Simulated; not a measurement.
# BSiNH5Cl: nudged elastic band (part 1 of 2)

System: BSiNH5Cl.
Method: RKS PBE0/def2-SVP.

The run did not end well. One setting was made poor on purpose. It belongs to a series of runs on one base structure; here: band between the two ends.

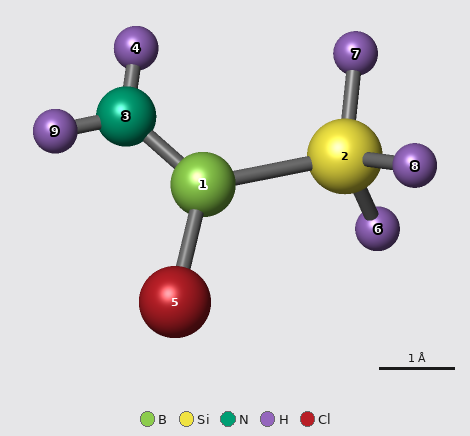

Figure 1. The starting structure (ball-and-stick view, seen at a tilt; atoms are numbered from 1 in the order of the input).

### Input file
```yaml
crystal:
  periodic: [false, false, false]
  atoms:
    - { symbol: B, position_ang: [-0.066076, 0.710357, 0.174134] }
    - { symbol: Si, position_ang: [0.379528, -1.229439, 0.5411] }
    - { symbol: "N", position_ang: [-0.526019, 1.164312, -1.054366] }
    - { symbol: H, position_ang: [-0.666485, 0.552347, -1.847762] }
    - { symbol: Cl, position_ang: [0.135524, 1.899804, 1.486209] }
    - { symbol: H, position_ang: [-0.491871, -1.775827, 1.628768] }
    - { symbol: H, position_ang: [0.182231, -2.083678, -0.6772] }
    - { symbol: H, position_ang: [1.803241, -1.375703, 0.978972] }
    - { symbol: H, position_ang: [-0.750173, 2.137826, -1.229855] }
basis:
  gaussian: { orbitals: def2-SVP }
hamiltonian:
  xc: pbe0
neb:
  order_check: false
  images: 5
  f_tol: 0.05
  max_iterations: 60
  max_displacement: 0.5
  optimiser: lbfgs
  final_atoms:
    - { symbol: B, position_ang: [-0.37909612, 2.29585043, 0.09127365] }
    - { symbol: Si, position_ang: [0.43534893, -1.97442271, 0.22631582] }
    - { symbol: "N", position_ang: [-0.84175024, 2.78547546, -0.94965438] }
    - { symbol: H, position_ang: [0.03339047, -1.05305368, -0.8774544] }
    - { symbol: Cl, position_ang: [0.25580667, 1.62975397, 1.52215062] }
    - { symbol: H, position_ang: [-0.56804969, -1.90387342, 1.32892758] }
    - { symbol: H, position_ang: [0.49861655, -3.37222367, -0.29585378] }
    - { symbol: H, position_ang: [1.77905231, -1.58048463, 0.74381079] }
    - { symbol: H, position_ang: [-1.21341889, 3.17297725, -1.7895159] }
  initial_path:
    images:
      - { positions_ang: [[-0.066076, 0.710357, 0.174134], [0.379528, -1.229439, 0.5411], [-0.526019, 1.164312, -1.054366], [-0.666485, 0.552347, -1.847762], [0.135524, 1.899804, 1.486209], [-0.491871, -1.775827, 1.628768], [0.182231, -2.083678, -0.6772], [1.803241, -1.375703, 0.978972], [-0.750173, 2.137826, -1.229855]] }
      - { positions_ang: [[0.03050025, 0.85136967, 0.24394219], [0.39805388, -1.19518015, 0.48555237], [-0.5672269, 1.12559892, -0.92905351], [-0.66807009, 0.28124906, -1.52561965], [0.30946005, 2.13075427, 1.38301251], [-0.63694129, -1.72222522, 1.30462984], [0.39350321, -1.8904534, -0.7863839], [1.64251712, -1.55616724, 1.06454204], [-0.90189624, 1.9750531, -1.24062189]] }
      - { positions_ang: [[0.12707651, 0.99238234, 0.31375039], [0.41657976, -1.16092131, 0.43000474], [-0.60843479, 1.08688584, -0.80374101], [-0.66965518, 0.01015112, -1.2034773], [0.4833961, 2.36170454, 1.27981601], [-0.78201158, -1.66862345, 0.98049168], [0.60477543, -1.6972288, -0.8955678], [1.48179323, -1.73663148, 1.15011207], [-1.05361947, 1.81228019, -1.25138878]] }
      - { positions_ang: [[0.22365276, 1.133395, 0.38355858], [0.43510564, -1.12666246, 0.3744571], [-0.64964269, 1.04817276, -0.67842852], [-0.67124027, -0.26094682, -0.88133494], [0.65733215, 2.59265481, 1.17661952], [-0.92708187, -1.61502167, 0.65635352], [0.81604764, -1.5040042, -1.00475169], [1.32106935, -1.91709572, 1.23568211], [-1.20534271, 1.64950729, -1.26215566]] }
      - { positions_ang: [[0.02273647, 1.52088014, 0.28613027], [0.43518673, -1.40924921, 0.32507668], [-0.71367854, 1.62727366, -0.76883714], [-0.43636335, -0.52498244, -0.88004143], [0.52349032, 2.27168786, 1.29179655], [-0.80740448, -1.71130559, 0.88054487], [0.71023727, -2.12674402, -0.76845239], [1.47373034, -1.80489202, 1.071725], [-1.20803477, 2.15733061, -1.43794241]] }
      - { positions_ang: [[-0.17817982, 1.90836529, 0.18870196], [0.43526783, -1.69183596, 0.27569625], [-0.77771439, 2.20637456, -0.85924576], [-0.20148644, -0.78901806, -0.87874792], [0.3896485, 1.95072092, 1.40697358], [-0.68772708, -1.80758951, 1.10473623], [0.60442691, -2.74948385, -0.53215308], [1.62639132, -1.69268832, 0.9077679], [-1.21072683, 2.66515393, -1.61372916]] }
      - { positions_ang: [[-0.37909612, 2.29585043, 0.09127365], [0.43534893, -1.97442271, 0.22631582], [-0.84175024, 2.78547546, -0.94965438], [0.03339047, -1.05305368, -0.8774544], [0.25580667, 1.62975397, 1.52215062], [-0.56804969, -1.90387342, 1.32892758], [0.49861655, -3.37222367, -0.29585378], [1.77905231, -1.58048463, 0.74381079], [-1.21341889, 3.17297725, -1.7895159]] }
```

Hardware: 2 threads of Intel Xeon (Sapphire Rapids), 16 GiB of memory available, shared host.

Command:
```bash
dft run input.yaml --threads 2 --pin off --max-ram 3072MiB --backend cpu --events-out ev --progress --plain --runs-dir out
```

### Log
```
Engine: dft, x86_64-unknown-linux-gnu
Functional definition: PBE0
  parameter a = 0.25
  parameter kappa = 0.804
  parameter beta = 0.06672455060314922
  exchange = (1 - a)*pbe_x(kappa = kappa, mu = beta*pi^2/3) + a*exact_x
  correlation = pbe_c(beta = beta)
953 factors; integrals over basis functions are off by at most 2.7e-4 eV
mean field evaluation 1: about -22627.7072 eV, gradient 4.6e1 eV
mean field evaluation 2: about -22622.1339 eV, gradient 6.6e1 eV
mean field evaluation 4: about -22631.9807 eV, gradient 2.1e0 eV
mean field evaluation 8: about -22632.0207 eV, gradient 1.2e-1 eV
mean field evaluation 16: about -22632.0207 eV, gradient 3.1e-5 eV
mean field -22632.02070098 eV, -831.7114202264 hartree, gradient 3.1e-5 eV, S^2 0.000000; 0 other end points of the search recorded, 0 dependent functions left out
the calculation of the forces begins
reference -22632.02072691 eV, -831.7114211794 hartree; 24, 24 occupied and 65, 65 virtual orbitals, 953 factors
948 factors; integrals over basis functions are off by at most 8.6e-4 eV
mean field -22630.21821134 eV, -831.6451799538 hartree, gradient 4.1e-5 eV, S^2 0.000000; 0 other end points of the search recorded, 0 dependent functions left out
[... from here on the field's lines of each further geometry are left out, up to the last ...]
NEB iter   1: max|band force component| = 2.388e1 eV/Å  barrier→ = 9.5715 eV  barrier← = 7.7690 eV  Δτ_max = 0.3888 Å  (178 SCF iters)
NEB iter   2: max|band force component| = 8.203e1 eV/Å  barrier→ = 15.8544 eV  barrier← = 14.0519 eV  Δτ_max = 0.1906 Å  (155 SCF iters)
NEB iter   3: max|band force component| = 7.989e0 eV/Å  barrier→ = 5.8073 eV  barrier← = 4.0048 eV  Δτ_max = 0.0316 Å  (162 SCF iters)
NEB iter   4: max|band force component| = 5.031e0 eV/Å  barrier→ = 5.4876 eV  barrier← = 3.6851 eV  Δτ_max = 0.0793 Å  (132 SCF iters)
NEB iter   5: max|band force component| = 3.174e0 eV/Å  barrier→ = 4.9945 eV  barrier← = 3.1920 eV  Δτ_max = 0.0648 Å  (151 SCF iters)
NEB iter   6: max|band force component| = 3.759e0 eV/Å  barrier→ = 4.7946 eV  barrier← = 2.9921 eV  Δτ_max = 0.0758 Å  (152 SCF iters)
NEB iter   7: max|band force component| = 8.784e0 eV/Å  barrier→ = 4.8480 eV  barrier← = 3.0455 eV  Δτ_max = 0.1566 Å  (144 SCF iters)
NEB iter   8: max|band force component| = 1.271e1 eV/Å  barrier→ = 5.9529 eV  barrier← = 4.1504 eV  Δτ_max = 0.0836 Å  (152 SCF iters)
NEB iter   9: max|band force component| = 3.659e0 eV/Å  barrier→ = 4.3878 eV  barrier← = 2.5853 eV  Δτ_max = 0.0328 Å  (140 SCF iters)
NEB iter  10: max|band force component| = 2.438e0 eV/Å  barrier→ = 4.1943 eV  barrier← = 2.3918 eV  Δτ_max = 0.0517 Å  (129 SCF iters)
NEB iter  11: max|band force component| = 4.160e0 eV/Å  barrier→ = 4.0470 eV  barrier← = 2.2445 eV  Δτ_max = 0.0734 Å  (146 SCF iters)
NEB iter  12: max|band force component| = 6.509e0 eV/Å  barrier→ = 4.1901 eV  barrier← = 2.3876 eV  Δτ_max = 0.1238 Å  (138 SCF iters)
NEB iter  13: max|band force component| = 1.517e1 eV/Å  barrier→ = 4.8169 eV  barrier← = 3.0144 eV  Δτ_max = 0.0762 Å  (142 SCF iters)
NEB iter  14: max|band force component| = 1.998e0 eV/Å  barrier→ = 3.7033 eV  barrier← = 1.9008 eV  Δτ_max = 0.0102 Å  (125 SCF iters)
NEB iter  15: max|band force component| = 1.951e0 eV/Å  barrier→ = 3.6546 eV  barrier← = 1.8522 eV  Δτ_max = 0.3105 Å  (118 SCF iters)
NEB iter  16: max|band force component| = 7.536e0 eV/Å  barrier→ = 3.0824 eV  barrier← = 1.2799 eV  Δτ_max = 0.1319 Å  (152 SCF iters)
NEB iter  17: max|band force component| = 8.668e0 eV/Å  barrier→ = 3.5146 eV  barrier← = 1.7122 eV  Δτ_max = 0.0626 Å  (136 SCF iters)
NEB iter  18: max|band force component| = 2.567e0 eV/Å  barrier→ = 2.7312 eV  barrier← = 0.9287 eV  Δτ_max = 0.0208 Å  (124 SCF iters)
NEB iter  19: max|band force component| = 8.491e-1 eV/Å  barrier→ = 2.6724 eV  barrier← = 0.8699 eV  Δτ_max = 0.0084 Å  (128 SCF iters)
NEB iter  20: max|band force component| = 1.010e0 eV/Å  barrier→ = 2.6461 eV  barrier← = 0.8436 eV  Δτ_max = 0.0201 Å  (116 SCF iters)
NEB iter  21: max|band force component| = 1.609e0 eV/Å  barrier→ = 2.6349 eV  barrier← = 0.8324 eV  Δτ_max = 0.0285 Å  (134 SCF iters)
NEB iter  22: max|band force component| = 2.733e0 eV/Å  barrier→ = 2.6612 eV  barrier← = 0.8587 eV  Δτ_max = 0.0510 Å  (130 SCF iters)
NEB iter  23: max|band force component| = 4.829e0 eV/Å  barrier→ = 2.7233 eV  barrier← = 0.9208 eV  Δτ_max = 0.0280 Å  (129 SCF iters)
NEB iter  24: max|band force component| = 8.103e-1 eV/Å  barrier→ = 2.6867 eV  barrier← = 0.8843 eV  Δτ_max = 0.0063 Å  (124 SCF iters)
NEB iter  25: max|band force component| = 7.981e-1 eV/Å  barrier→ = 2.7005 eV  barrier← = 0.8980 eV  Δτ_max = 0.0522 Å  (114 SCF iters)
NEB iter  26: max|band force component| = 2.880e0 eV/Å  barrier→ = 2.8440 eV  barrier← = 1.0415 eV  Δτ_max = 0.0524 Å  (147 SCF iters)
NEB iter  27: max|band force component| = 5.468e0 eV/Å  barrier→ = 2.8830 eV  barrier← = 1.0805 eV  Δτ_max = 0.0308 Å  (128 SCF iters)
NEB iter  28: max|band force component| = 8.087e-1 eV/Å  barrier→ = 2.8749 eV  barrier← = 1.0724 eV  Δτ_max = 0.0055 Å  (124 SCF iters)
NEB iter  29: max|band force component| = 7.622e-1 eV/Å  barrier→ = 2.8901 eV  barrier← = 1.0876 eV  Δτ_max = 0.0427 Å  (114 SCF iters)
NEB iter  30: max|band force component| = 2.653e0 eV/Å  barrier→ = 3.0341 eV  barrier← = 1.2316 eV  Δτ_max = 0.0489 Å  (145 SCF iters)
NEB iter  31: max|band force component| = 5.215e0 eV/Å  barrier→ = 3.0693 eV  barrier← = 1.2669 eV  Δτ_max = 0.0285 Å  (129 SCF iters)
NEB iter  32: max|band force component| = 7.330e-1 eV/Å  barrier→ = 3.0622 eV  barrier← = 1.2597 eV  Δτ_max = 0.0050 Å  (124 SCF iters)
NEB iter  33: max|band force component| = 7.301e-1 eV/Å  barrier→ = 3.0765 eV  barrier← = 1.2740 eV  Δτ_max = 0.0511 Å  (113 SCF iters)
NEB iter  34: max|band force component| = 2.960e0 eV/Å  barrier→ = 3.2418 eV  barrier← = 1.4393 eV  Δτ_max = 0.0536 Å  (145 SCF iters)
NEB iter  35: max|band force component| = 6.128e0 eV/Å  barrier→ = 3.2759 eV  barrier← = 1.4734 eV  Δτ_max = 0.0331 Å  (128 SCF iters)
NEB iter  36: max|band force component| = 7.537e-1 eV/Å  barrier→ = 3.2676 eV  barrier← = 1.4651 eV  Δτ_max = 0.0047 Å  (124 SCF iters)
NEB iter  37: max|band force component| = 6.686e-1 eV/Å  barrier→ = 3.2804 eV  barrier← = 1.4779 eV  Δτ_max = 0.0347 Å  (110 SCF iters)
NEB iter  38: max|band force component| = 2.415e0 eV/Å  barrier→ = 3.3983 eV  barrier← = 1.5958 eV  Δτ_max = 0.0442 Å  (145 SCF iters)
NEB iter  39: max|band force component| = 5.073e0 eV/Å  barrier→ = 3.4305 eV  barrier← = 1.6280 eV  Δτ_max = 0.0265 Å  (128 SCF iters)
NEB iter  40: max|band force component| = 6.430e-1 eV/Å  barrier→ = 3.4234 eV  barrier← = 1.6209 eV  Δτ_max = 0.0042 Å  (123 SCF iters)
NEB iter  41: max|band force component| = 6.239e-1 eV/Å  barrier→ = 3.4361 eV  barrier← = 1.6336 eV  Δτ_max = 0.0468 Å  (110 SCF iters)
NEB iter  42: max|band force component| = 2.800e0 eV/Å  barrier→ = 3.5936 eV  barrier← = 1.7911 eV  Δτ_max = 0.0504 Å  (145 SCF iters)
NEB iter  43: max|band force component| = 6.073e0 eV/Å  barrier→ = 3.6229 eV  barrier← = 1.8204 eV  Δτ_max = 0.0320 Å  (128 SCF iters)
NEB iter  44: max|band force component| = 6.337e-1 eV/Å  barrier→ = 3.6150 eV  barrier← = 1.8126 eV  Δτ_max = 0.0038 Å  (124 SCF iters)
NEB iter  45: max|band force component| = 5.489e-1 eV/Å  barrier→ = 3.6256 eV  barrier← = 1.8231 eV  Δτ_max = 0.0289 Å  (106 SCF iters)
NEB iter  46: max|band force component| = 2.102e0 eV/Å  barrier→ = 3.7254 eV  barrier← = 1.9229 eV  Δτ_max = 0.0382 Å  (137 SCF iters)
NEB iter  47: max|band force component| = 4.565e0 eV/Å  barrier→ = 3.7516 eV  barrier← = 1.9491 eV  Δτ_max = 0.0234 Å  (120 SCF iters)
NEB iter  48: max|band force component| = 5.080e-1 eV/Å  barrier→ = 3.7453 eV  barrier← = 1.9428 eV  Δτ_max = 0.0032 Å  (117 SCF iters)
NEB iter  49: max|band force component| = 5.031e-1 eV/Å  barrier→ = 3.7552 eV  barrier← = 1.9527 eV  Δτ_max = 0.0420 Å  (107 SCF iters)
NEB iter  50: max|band force component| = 2.487e0 eV/Å  barrier→ = 3.8900 eV  barrier← = 2.0875 eV  Δτ_max = 0.0446 Å  (138 SCF iters)
NEB iter  51: max|band force component| = 5.502e0 eV/Å  barrier→ = 3.9105 eV  barrier← = 2.1080 eV  Δτ_max = 0.0287 Å  (121 SCF iters)
NEB iter  52: max|band force component| = 1.226e0 eV/Å  barrier→ = 3.9046 eV  barrier← = 2.1021 eV  CI = image 3  Δτ_max = 0.0221 Å  (118 SCF iters)
NEB iter  53: max|band force component| = 1.044e0 eV/Å  barrier→ = 3.9838 eV  barrier← = 2.1814 eV  CI = image 3  Δτ_max = 0.1059 Å  (123 SCF iters)
NEB iter  54: max|band force component| = 2.558e0 eV/Å  barrier→ = 4.1001 eV  barrier← = 2.2976 eV  CI = image 3  Δτ_max = 0.0471 Å  (142 SCF iters)
NEB iter  55: max|band force component| = 5.499e0 eV/Å  barrier→ = 4.0738 eV  barrier← = 2.2713 eV  CI = image 3  Δτ_max = 0.0256 Å  (127 SCF iters)
NEB iter  56: max|band force component| = 1.057e0 eV/Å  barrier→ = 4.0740 eV  barrier← = 2.2715 eV  CI = image 3  Δτ_max = 0.0064 Å  (116 SCF iters)
NEB iter  57: max|band force component| = 7.282e-1 eV/Å  barrier→ = 4.0630 eV  barrier← = 2.2605 eV  CI = image 3  Δτ_max = 0.0366 Å  (116 SCF iters)
NEB iter  58: max|band force component| = 2.534e0 eV/Å  barrier→ = 4.0036 eV  barrier← = 2.2011 eV  CI = image 3  Δτ_max = 0.0454 Å  (139 SCF iters)
NEB iter  59: max|band force component| = 5.467e0 eV/Å  barrier→ = 3.9869 eV  barrier← = 2.1844 eV  CI = image 3  Δτ_max = 0.0275 Å  (127 SCF iters)
the calculation of the forces begins
reference -22630.10058484 eV, -831.6408572599 hartree; 24, 24 occupied and 65, 65 virtual orbitals, 953 factors
these checks for a lower state are left out or cut short: starts, cluster_reference, orbital_swaps, neighbouring_geometries, increment
952 factors; integrals over basis functions are off by at most 8.7e-4 eV
mean field -22630.20005874 eV, -831.6445128580 hartree, gradient 7.3e-6 eV, S^2 0.000000; 0 other end points of the search recorded, 0 dependent functions left out
the calculation of the forces begins
reference -22630.20008740 eV, -831.6445139115 hartree; 24, 24 occupied and 65, 65 virtual orbitals, 952 factors
NEB iter  60: max|band force component| = 7.690e-1 eV/Å  barrier→ = 3.9904 eV  barrier← = 2.1879 eV  CI = image 3  Δτ_max = 0.0044 Å  (119 SCF iters)
```

Cost: the PBE0/def2-SVP path search behind this (9 atoms in its input) lasted 6.5 min of wall time on 2 threads of Intel Xeon Platinum 8488C (Sapphire Rapids). The machine was shared, and the program was a development build.
